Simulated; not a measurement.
# Which axis? Three views of BiBr₃

BiBr₃ (space group R3m, No. 160), with a = 7.868 Å and c = 10.345 Å. The picture shows the structure after relaxing cell and atoms with PBEsol.

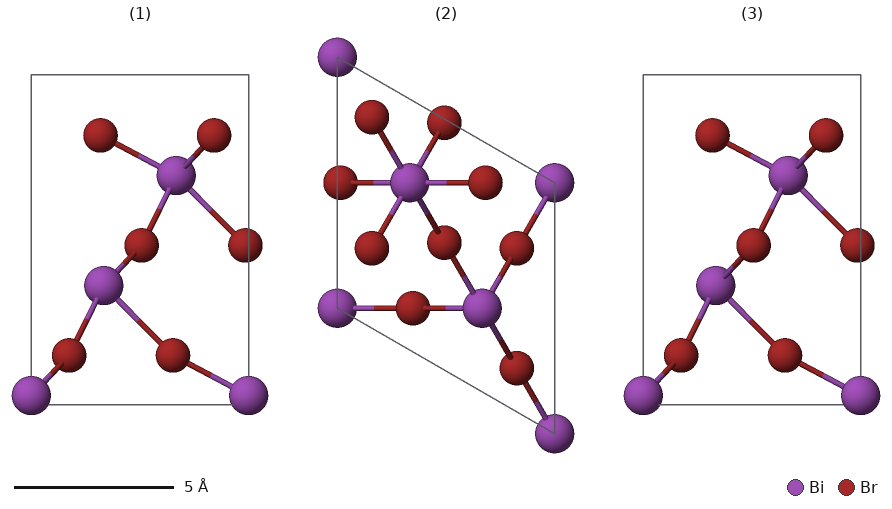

**Which panel looks down c?** Panel (2). Down c the outline of a hexagonal cell is a rhombus with angles of 60° and 120°, 7.87 Å on a side. The other two show rectangles of 6.81 by 10.34 Å, since a and b make an angle of 120° and so one of them is seen foreshortened.

Atoms that lie behind one another merge in such a view: the 15 balls drawn show at 10 places down a, 10 places down b and 15 places down c.

The structure was constructed for the calculation and doesn't come from an experiment.

Measured cost: 83 s on 4 threads of Arm Neoverse N1, shared host (cell relaxation, PBEsol, BiBr3, 4 atoms, k-mesh 6×6×6, cutoff 420 eV).
